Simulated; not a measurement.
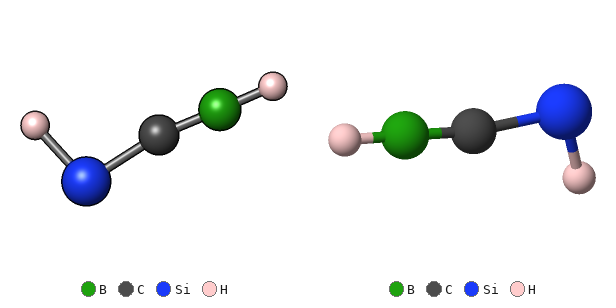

The same structure drawn twice, from different directions.

Charge −1, singlet. The geometry was computed by an optimisation with PBE0-D4/def2-TZVPD. No frequency run is at hand to confirm it as a minimum.

What is the molecular formula?

Answer. CH₂BSi⁻, 5 atoms: 1 carbon, 2 hydrogen, 1 boron and 1 silicon.

How many bonds of each kind are drawn?

Answer. 1 C–B, 1 C–Si, 1 B–H, 1 Si–H. Sticks follow a distance rule.

The PBE0-D4/def2-TZVPD run behind this (5 atoms in its input) took 8.5 s on 2 threads of Arm Neoverse V2. The host was shared, and the program was a development build.
